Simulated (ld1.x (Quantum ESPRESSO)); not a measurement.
**Phosphorus: generating and testing a TM potential**

Aim: build the potential from the settings below, then test how well it stands in for the atom: other configurations, scattering, ghost states and the plane-wave cutoff that it needs.

Method: ld1.x (Quantum ESPRESSO) 7.5, PBE, scalar-relativistic.

## 1. The atom and the settings

Typed settings, in words:

```
element                 : phosphorus (P, Z = 15)
type                    : norm-conserving Troullier–Martins (Kleinman–Bylander form)
frozen core             : [Ne]
valence charge          : 5
reference configuration : 3s2 3p1 (charge +2)
partial waves           : 3p (bound): rc 1.60 bohr; 3d channel at 0.15 Ry: rc 1.40 bohr; 3s (bound): rc 1.05 bohr
local potential         : the s channel
core correction         : Bessel-smoothed model core inside 0.50 bohr
```

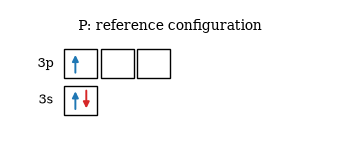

The outer shells as boxes. The arrows follow Hund's rule for the drawing; the calculation itself is spin-unpolarised.

An earlier all-electron run gives the scale for the radii.

All-electron outer shells of the reference configuration (PBE, scalar-relativistic, ld1.x):

```
shell  level (eV)  outermost node (bohr)  outermost maximum (bohr)
   3s      -33.96                   0.65                      1.52
   3p      -24.28                   0.63                      1.68
   3d      -12.01                      –                      2.13
   4f       -3.97                      –                      5.85
```

## 2. Generating the potential

P.in

```
 &input
   title='P', zed=15., rel=1, dft='PBE', iswitch=3,
   config='[Ne] 3s2 3p1 3d-2',
   nld=3, rlderiv=1.75, eminld=-4.0, emaxld=5.0, deld=0.02
 /
 &inputp
   pseudotype=2, tm=.true., lloc=0,
   nlcc=.true., new_core_ps=.true., rcore=0.50,
   file_pseudopw='P.UPF', file_wfcaegen='ae.wfc', file_wfcncgen='nc.wfc', file_beta='beta', file_chi='chi'
 /
3
3P  2  1   1.00   0.00  1.60  1.60  0.0
3D  3  2  -2.00   0.15  1.40  1.40  0.0
3S  1  0   2.00   0.00  1.05  1.05  0.0
 &test
   configts(1)='3s2 3p1'
 /
```

The run is started by

```sh
$ ld1.x < P.in > P.out
```

What the program wrote to P.out (without the banner and most projector matrices):

```text
     Program LD1 v.7.5
     --------------------------- All-electron run ----------------------------

     P
     scalar relativistic calculation

     atomic number is 15.00
     dft =PBE   lsd =0 sic =0 latt =0  beta=0.20 tr2=1.0E-14
     Exchange-correlation= PBE
                           (   1   4   3   4   0   0   0)
     mesh =1147 r(mesh) = 101.18493 a.u. xmin = -7.00 dx = 0.01250
     1 Ry =  13.60569312 eV, c = 137.03599908

     n l     nl                  e(Ry)          e(Ha)          e(eV)
     1 0     1S 1( 2.00)      -154.9630       -77.4815     -2108.3789
     2 0     2S 1( 2.00)       -14.5179        -7.2590      -197.5263
     2 1     2P 1( 6.00)       -10.8844        -5.4422      -148.0898
     3 0     3S 1( 2.00)        -2.4957        -1.2479       -33.9561
     3 1     3P 1( 1.00)        -1.7842        -0.8921       -24.2751

     final scf error:  7.3E-15 reached in  21 iterations

     Etot =    -681.683248 Ry,    -340.841624 Ha,   -9274.773073 eV

     Ekin =     683.916636 Ry,     341.958318 Ha,    9305.159869 eV
     Encl =   -1604.490922 Ry,    -802.245461 Ha,  -21830.211108 eV
     Eh   =     283.668249 Ry,     141.834125 Ha,    3859.503146 eV
     Exc  =     -44.777210 Ry,     -22.388605 Ha,    -609.224979 eV

     normalization and overlap integrals

     s(1S/1S) =  1.000000  <r> =   0.1036  <r2> =    0.0144  r(max) =   0.0675
     s(2S/2S) =  1.000000  <r> =   0.5191  <r2> =    0.3212  r(max) =   0.4187
     s(2P/2P) =  1.000000  <r> =   0.4842  <r2> =    0.2942  r(max) =   0.3559
     s(3S/3S) =  1.000000  <r> =   1.7434  <r2> =    3.4850  r(max) =   1.5173
     s(3P/3P) =  1.000000  <r> =   1.9714  <r2> =    4.5138  r(max) =   1.6769

     ------------------------ End of All-electron run ------------------------

     --------------------- Generating NC pseudopotential ---------------------

      Generating local pot.: lloc=0, matching radius rcloc =   1.0500

      Computing core charge for nlcc:

       r > 0.51 : true rho core
      Core charge pseudized with two Bessel functions
      Integrated core pseudo-charge :   8.52

      Wfc   3P  rcut= 1.595  Using Troullier-Martins method

      Wfc   3D  rcut= 1.408  Using Troullier-Martins method

     ------------------- End of pseudopotential generation -------------------

     [... the all-electron block is printed once more ...]


     Computing logarithmic derivative in   1.75193
     Computing logarithmic derivative in   1.75193
     Computing the partial wave expansion
       no projector for channel:   0
     R is outside the sphere for l=    1 j= 0.00
     R is outside the sphere for l=    2 j= 0.00

     ---------------------- Testing the pseudopotential ----------------------

     P
     scalar relativistic calculation

     atomic number is 15.00   valence charge is  5.00
     dft =PBE   lsd =0 sic =0 latt =0  beta=0.20 tr2=1.0E-14
     mesh =1147 r(mesh) = 101.18493 xmin = -7.00 dx = 0.01250

     n l     nl             e AE (Ry)        e PS (Ry)    De AE-PS (Ry)
     1 0     3S   1( 2.00)       -2.49572       -2.49570       -0.00002
     2 1     3P   1( 1.00)       -1.78418       -1.78418        0.00000

     eps = 8.8E-15  iter = 10

     Etot =    -681.683248 Ry,    -340.841624 Ha,   -9274.773073 eV
     Etotps =   -35.749245 Ry,     -17.874623 Ha,    -486.393262 eV

     Ekin =       3.671333 Ry,       1.835667 Ha,      49.951033 eV
     Encl =     -16.268181 Ry,      -8.134091 Ha,    -221.339880 eV
     Ehrt =       4.442383 Ry,       2.221191 Ha,      60.441695 eV
     Ecxc =     -27.233688 Ry,     -13.616844 Ha,    -370.533201 eV
     (Ecc =     -24.958585 Ry,     -12.479292 Ha,    -339.578845 eV)
     Epseu=      -0.361092 Ry,      -0.180546 Ha,      -4.912910 eV

     ---------------------- End of pseudopotential test ----------------------
```

Wall time 1.1 s (1 thread of Neoverse-V1, shared host). (Generation and the later configuration tests together.)

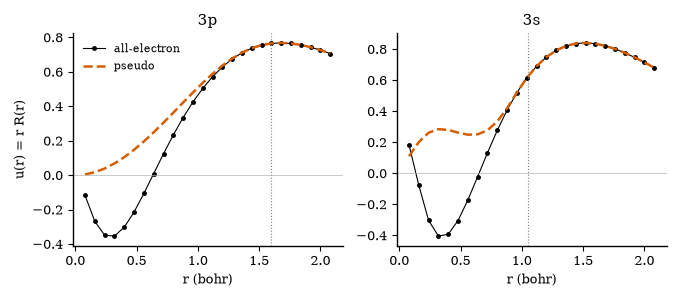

All-electron and pseudo partial waves (3p, 3s), with the matching radii dotted. The curves join 26 sampled radii.

## 3. Testing the new file in other configurations

P.test.in

```
 &input
   title='P', zed=15., rel=1, dft='PBE', iswitch=2,
   config='[Ne] 3s2 3p1 3d-2'
 /
 &test
   file_pseudo='P.UPF', nconf=8,
   configts(1)='3s2 3p1',
   configts(2)='3s2 3p3',
   configts(3)='3s2 3p2',
   configts(4)='3s2 3p0',
   configts(5)='3s1 3p3',
   configts(6)='3s0 3p5',
   configts(7)='3s1 3p4',
   configts(8)='3s2 3p3.3'
 /
```

The run is started by

```sh
$ ld1.x < P.test.in > P.test.out
```

P.test.out, the pseudopotential blocks:

```text
     ---------------------- Testing the pseudopotential ----------------------

     P
     scalar relativistic calculation

     atomic number is 15.00   valence charge is  5.00
     dft =PBE   lsd =0 sic =0 latt =0  beta=0.20 tr2=1.0E-14
     mesh =1147 r(mesh) = 101.18493 xmin = -7.00 dx = 0.01250

     n l     nl             e AE (Ry)        e PS (Ry)    De AE-PS (Ry)
     1 0     3S   1( 2.00)       -2.49572       -2.49570       -0.00002
     2 1     3P   1( 1.00)       -1.78418       -1.78418        0.00000

     eps = 8.8E-15  iter = 10

     Etot =    -681.683247 Ry,    -340.841624 Ha,   -9274.773072 eV
     Etotps =   -35.749245 Ry,     -17.874623 Ha,    -486.393262 eV

     Ekin =       3.671333 Ry,       1.835667 Ha,      49.951033 eV
     Encl =     -16.268181 Ry,      -8.134091 Ha,    -221.339880 eV
     Ehrt =       4.442383 Ry,       2.221191 Ha,      60.441695 eV
     Ecxc =     -27.233688 Ry,     -13.616844 Ha,    -370.533201 eV
     (Ecc =     -24.958585 Ry,     -12.479292 Ha,    -339.578845 eV)
     Epseu=      -0.361092 Ry,      -0.180546 Ha,      -4.912910 eV

     ---------------------- End of pseudopotential test ----------------------

     ---------------------- Testing the pseudopotential ----------------------

     P
     scalar relativistic calculation

     atomic number is 15.00   valence charge is  5.00
     dft =PBE   lsd =0 sic =0 latt =0  beta=0.20 tr2=1.0E-14
     mesh =1147 r(mesh) = 101.18493 xmin = -7.00 dx = 0.01250

     n l     nl             e AE (Ry)        e PS (Ry)    De AE-PS (Ry)
     1 0     3S   1( 2.00)       -1.02672       -1.02970        0.00298
     2 1     3P   1( 3.00)       -0.40475       -0.40628        0.00153

     eps = 3.9E-15  iter = 19

     Etot =    -683.805637 Ry,    -341.902819 Ha,   -9303.649656 eV
     Etotps =   -37.874611 Ry,     -18.937305 Ha,    -515.310332 eV
     dEtot_ae =      -2.122390 Ry
     dEtot_ps =      -2.125365 Ry,   Delta E=       0.002976 Ry

     Ekin =       5.003334 Ry,       2.501667 Ha,      68.073823 eV
     Encl =     -24.290202 Ry,     -12.145101 Ha,    -330.485035 eV
     Ehrt =      10.410837 Ry,       5.205418 Ha,     141.646653 eV
     Ecxc =     -28.355310 Ry,     -14.177655 Ha,    -385.793642 eV
     (Ecc =     -24.958585 Ry,     -12.479292 Ha,    -339.578845 eV)
     Epseu=      -0.643270 Ry,      -0.321635 Ha,      -8.752131 eV

     ---------------------- End of pseudopotential test ----------------------

     ---------------------- Testing the pseudopotential ----------------------

     P
     scalar relativistic calculation

     atomic number is 15.00   valence charge is  5.00
     dft =PBE   lsd =0 sic =0 latt =0  beta=0.20 tr2=1.0E-14
     mesh =1147 r(mesh) = 101.18493 xmin = -7.00 dx = 0.01250

     n l     nl             e AE (Ry)        e PS (Ry)    De AE-PS (Ry)
     1 0     3S   1( 2.00)       -1.71157       -1.71415        0.00258
     2 1     3P   1( 2.00)       -1.04479       -1.04656        0.00177

     eps = 1.1E-15  iter = 14

     Etot =    -683.090526 Ry,    -341.545263 Ha,   -9293.920070 eV
     Etotps =   -37.157676 Ry,     -18.578838 Ha,    -505.555937 eV
     dEtot_ae =      -1.407278 Ry
     dEtot_ps =      -1.408431 Ry,   Delta E=       0.001152 Ry

     Ekin =       4.507400 Ry,       2.253700 Ha,      61.326307 eV
     Encl =     -20.564068 Ry,     -10.282034 Ha,    -279.788395 eV
     Ehrt =       7.288209 Ry,       3.644105 Ha,      99.161141 eV
     Ecxc =     -27.833307 Ry,     -13.916654 Ha,    -378.691435 eV
     (Ecc =     -24.958585 Ry,     -12.479292 Ha,    -339.578845 eV)
     Epseu=      -0.555911 Ry,      -0.277955 Ha,      -7.563554 eV

     ---------------------- End of pseudopotential test ----------------------

     ---------------------- Testing the pseudopotential ----------------------

     P
     scalar relativistic calculation

     atomic number is 15.00   valence charge is  5.00
     dft =PBE   lsd =0 sic =0 latt =0  beta=0.20 tr2=1.0E-14
     mesh =1147 r(mesh) = 101.18493 xmin = -7.00 dx = 0.01250

     n l     nl             e AE (Ry)        e PS (Ry)    De AE-PS (Ry)
     1 0     3S   1( 2.00)       -3.35247       -3.34755       -0.00492
     2 1     3P   1( 0.00)       -2.59815       -2.59398       -0.00417

     eps = 1.7E-15  iter =  9

     Etot =    -679.497469 Ry,    -339.748735 Ha,   -9245.034047 eV
     Etotps =   -33.565243 Ry,     -16.782622 Ha,    -456.678397 eV
     dEtot_ae =       2.185778 Ry
     dEtot_ps =       2.184002 Ry,   Delta E=       0.001776 Ry

     Ekin =       2.498135 Ry,       1.249068 Ha,      33.988859 eV
     Encl =     -11.611965 Ry,      -5.805982 Ha,    -157.988826 eV
     Ehrt =       2.152189 Ry,       1.076095 Ha,      29.282024 eV
     Ecxc =     -26.603603 Ry,     -13.301801 Ha,    -361.960455 eV
     (Ecc =     -24.958585 Ry,     -12.479292 Ha,    -339.578845 eV)

     ---------------------- End of pseudopotential test ----------------------

     ---------------------- Testing the pseudopotential ----------------------

     P
     scalar relativistic calculation

     atomic number is 15.00   valence charge is  5.00
     dft =PBE   lsd =0 sic =0 latt =0  beta=0.20 tr2=1.0E-14
     mesh =1147 r(mesh) = 101.18493 xmin = -7.00 dx = 0.01250

     n l     nl             e AE (Ry)        e PS (Ry)    De AE-PS (Ry)
     1 0     3S   1( 1.00)       -1.76236       -1.76556        0.00320
     2 1     3P   1( 3.00)       -1.08858       -1.08977        0.00120

     eps = 4.6E-15  iter = 12

     Etot =    -682.420191 Ry,    -341.210095 Ha,   -9284.799698 eV
     Etotps =   -36.485970 Ry,     -18.242985 Ha,    -496.416910 eV
     dEtot_ae =      -0.736943 Ry
     dEtot_ps =      -0.736725 Ry,   Delta E=      -0.000219 Ry

     Ekin =       4.878134 Ry,       2.439067 Ha,      66.370397 eV
     Encl =     -19.869853 Ry,      -9.934927 Ha,    -270.343124 eV
     Ehrt =       7.087793 Ry,       3.543896 Ha,      96.434336 eV
     Ecxc =     -27.693733 Ry,     -13.846866 Ha,    -376.792429 eV
     (Ecc =     -24.958585 Ry,     -12.479292 Ha,    -339.578845 eV)
     Epseu=      -0.888311 Ry,      -0.444156 Ha,     -12.086089 eV

     ---------------------- End of pseudopotential test ----------------------

     ---------------------- Testing the pseudopotential ----------------------

     P
     scalar relativistic calculation

     atomic number is 15.00   valence charge is  5.00
     dft =PBE   lsd =0 sic =0 latt =0  beta=0.20 tr2=1.0E-14
     mesh =1147 r(mesh) = 101.18493 xmin = -7.00 dx = 0.01250

     n l     nl             e AE (Ry)        e PS (Ry)    De AE-PS (Ry)
     1 0     3S   1( 0.00)       -1.12597       -1.13074        0.00476
     2 1     3P   1( 5.00)       -0.48451       -0.48552        0.00101

     eps = 5.8E-15  iter = 16

     Etot =    -682.541430 Ry,    -341.270715 Ha,   -9286.449244 eV
     Etotps =   -36.605545 Ry,     -18.302772 Ha,    -498.043807 eV
     dEtot_ae =      -0.858183 Ry
     dEtot_ps =      -0.856299 Ry,   Delta E=      -0.001884 Ry

     Ekin =       5.703819 Ry,       2.851909 Ha,      77.604404 eV
     Encl =     -22.923406 Ry,     -11.461703 Ha,    -311.888832 eV
     Ehrt =       9.964929 Ry,       4.982465 Ha,     135.579766 eV
     Ecxc =     -28.089831 Ry,     -14.044915 Ha,    -382.181618 eV
     (Ecc =     -24.958585 Ry,     -12.479292 Ha,    -339.578845 eV)
     Epseu=      -1.261055 Ry,      -0.630528 Ha,     -17.157529 eV

     ---------------------- End of pseudopotential test ----------------------

     ---------------------- Testing the pseudopotential ----------------------

     P
     scalar relativistic calculation

     atomic number is 15.00   valence charge is  5.00
     dft =PBE   lsd =0 sic =0 latt =0  beta=0.20 tr2=1.0E-14
     mesh =1147 r(mesh) = 101.18493 xmin = -7.00 dx = 0.01250

     n l     nl             e AE (Ry)        e PS (Ry)    De AE-PS (Ry)
     1 0     3S   1( 1.00)       -1.07856       -1.08204        0.00348
     2 1     3P   1( 4.00)       -0.44625       -0.44741        0.00116

     eps = 5.4E-15  iter = 18

     Etot =    -683.178392 Ry,    -341.589196 Ha,   -9295.115554 eV
     Etotps =   -37.245505 Ry,     -18.622753 Ha,    -506.750917 eV
     dEtot_ae =      -1.495145 Ry
     dEtot_ps =      -1.496260 Ry,   Delta E=       0.001115 Ry

     Ekin =       5.349249 Ry,       2.674624 Ha,      72.780235 eV
     Encl =     -23.611139 Ry,     -11.805570 Ha,    -321.245914 eV
     Ehrt =      10.172536 Ry,       5.086268 Ha,     138.404410 eV
     Ecxc =     -28.223316 Ry,     -14.111658 Ha,    -383.997780 eV
     (Ecc =     -24.958585 Ry,     -12.479292 Ha,    -339.578845 eV)
     Epseu=      -0.932835 Ry,      -0.466418 Ha,     -12.691867 eV

     ---------------------- End of pseudopotential test ----------------------

     ---------------------- Testing the pseudopotential ----------------------

     P
     scalar relativistic calculation

     atomic number is 15.00   valence charge is  5.00
     dft =PBE   lsd =0 sic =0 latt =0  beta=0.20 tr2=1.0E-14
     mesh =1147 r(mesh) = 101.18493 xmin = -7.00 dx = 0.01250

     n l     nl             e AE (Ry)        e PS (Ry)    De AE-PS (Ry)
     1 0     3S   1( 2.00)       -0.84720       -0.84996        0.00276
     2 1     3P   1( 3.30)       -0.23793       -0.23913        0.00119

     eps = 3.3E-15  iter = 22

     Etot =    -683.901688 Ry,    -341.950844 Ha,   -9304.956491 eV
     Etotps =   -37.971078 Ry,     -18.985539 Ha,    -516.622829 eV
     dEtot_ae =      -2.218440 Ry
     dEtot_ps =      -2.221832 Ry,   Delta E=       0.003392 Ry

     Ekin =       5.085301 Ry,       2.542651 Ha,      69.189050 eV
     Encl =     -25.252509 Ry,     -12.626254 Ha,    -343.577884 eV
     Ehrt =      11.338006 Ry,       5.669003 Ha,     154.261431 eV
     Ecxc =     -28.487499 Ry,     -14.243750 Ha,    -387.592175 eV
     (Ecc =     -24.958585 Ry,     -12.479292 Ha,    -339.578845 eV)
     Epseu=      -0.654377 Ry,      -0.327188 Ha,      -8.903250 eV

     ---------------------- End of pseudopotential test ----------------------
```

Energies count from the reference configuration 3s2 3p1; the error is all-electron less pseudo.

| valence configuration | charge | ΔE all-electron (eV) | error AE − PS (meV) |
| --- | --- | --- | --- |
| 3s2 3p3 | 0 | -28.877 | +40 |
| 3s2 3p2 | +1 | -19.147 | +16 |
| 3s2 3p0 | +3 | 29.739 | +24 |
| 3s1 3p3 | +1 | -10.027 | -3.0 |
| 3s0 3p5 | 0 | -11.676 | -26 |
| 3s1 3p4 | 0 | -20.342 | +15 |
| 3s2 3p3.3 | -0.3 | -30.183 | +46 |

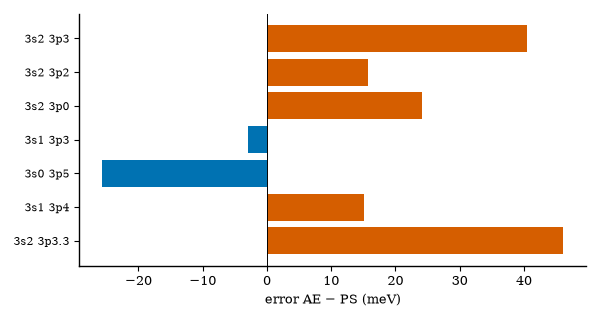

Error of the potential in each test configuration.

## 4. Does it scatter like the atom?

Taken from the files of the generation run. The phase is arctan(r·u′/u) with u = r·R, unwrapped, with energies in Ry. A pole is an energy at which the radial function vanishes at the test radius. The pseudo phase is shifted by a multiple of π to meet the all-electron one at the reference energy. Levels narrower than the energy grid can be missing from the poles. The last column is the largest difference on the grid between −1 and +1 Ry.

| channel | radius (bohr) | reference (Ry) | poles AE | poles PS | window around the reference with phases within 0.05 rad (Ry) | largest difference near zero (rad) |
| --- | --- | --- | --- | --- | --- | --- |
| s | 1.75 | -2.50 | 1.19 | 0.28, 4.35 | below -0.1 | 0.128 |
| p | 1.75 | -1.78 | 2.23 | 1.65 | below 1.9 | 0.029 |
| d | 1.75 | 0.15 | 2.76 | 2.80 | the whole range | 0.001 |

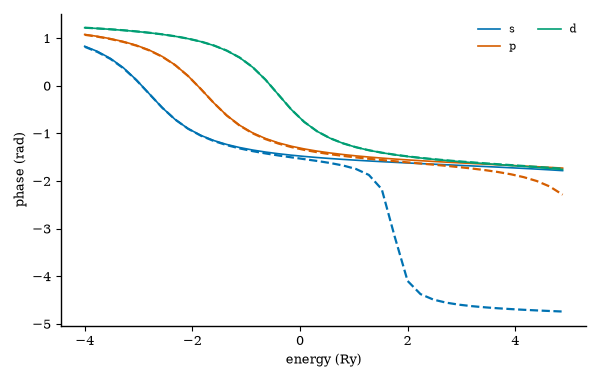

All-electron (solid) and pseudo (dashed) phases against energy.

## 5. Plane-wave convergence, by spherical Bessel functions

A separate test, outside the generator: the pseudo-atom's Hamiltonian at the reference potential is diagonalised in spherical Bessel functions j_l(qr) that vanish at 20 bohr, with q² up to the cutoff.

All-electron valence levels (Ry): 3p -1.7842, 3s -2.4957. The lowest levels of each channel (Ry) by cutoff; the last column sums, over occupied levels, occupation times the distance from the level at 400 Ry. A positive value at high cutoff is not a bound level.

| cutoff (Ry) | p #1 | d #1 | s #1 | f #1 | Σ f·Δε (mRy) |
| --- | --- | --- | --- | --- | --- |
| 8 | -1.7764 | -0.7911 | -2.2119 | -0.2914 | 575.2 |
| 18 | -1.7833 | -0.8430 | -2.3381 | -0.2917 | 315.9 |
| 35 | -1.7841 | -0.8692 | -2.3697 | -0.2917 | 251.9 |
| 55 | -1.7842 | -0.8808 | -2.4627 | -0.2917 | 65.8 |
| 80 | -1.7842 | -0.8823 | -2.4924 | -0.2917 | 6.4 |
| 90 | -1.7842 | -0.8823 | -2.4932 | -0.2917 | 4.8 |
| 140 | -1.7842 | -0.8823 | -2.4939 | -0.2918 | 3.5 |
| 230 | -1.7842 | -0.8823 | -2.4950 | -0.2918 | 1.2 |
| 300 | -1.7842 | -0.8823 | -2.4954 | -0.2918 | 0.5 |
| 400 | -1.7842 | -0.8823 | -2.4956 | -0.2918 | 0.0 |

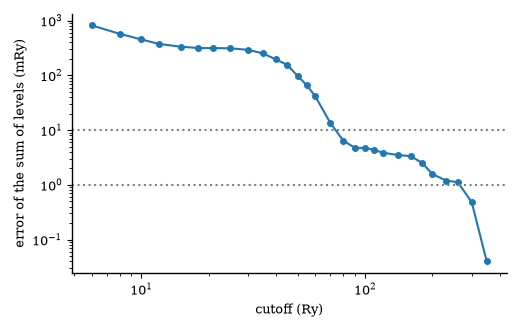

Occupation-weighted error of the valence levels against the cutoff; the dotted lines mark 10 and 1 mRy.

The sum stays within 10 mRy from 80 Ry and within 1 mRy from 300 Ry. The sum leaves out empty levels, which can need more. Ghost test: no level below the all-electron spectrum of its channel (p, d, s, f tested).

## 6. What came out

| quantity | value |
| --- | --- |
| cutoffs for 10 and 1 mRy, occupied levels | 80 Ry and 300 Ry |
| bound ghosts | none found |
| largest test error (AE − PS) | +46 meV, for 3s2 3p3.3 |
| largest phase difference near zero energy, channels read | 0.128 rad |

The worst unpolarised test, 3s2 3p3.3, is off by 46 meV on 30.2 eV; by total energies transferability rates as fair. By its cutoff, 80 Ry for the looser tolerance, it is hard. The tighter tolerance needs 300 Ry, and converged work needs a cutoff nearer that. The slowest occupied level is 3s: taken alone it needs 200 Ry to come within 1 mRy, against 18 Ry for 3p. It is free of bound ghosts as far as tested. Of the channels read, s scatters worst near zero energy, by up to 0.13 rad. In the p channel the atom's pole at 2.23 Ry sits lower, at 1.65 Ry, in the pseudo curve. These are tests on the free atom; a crystal test is still owed.
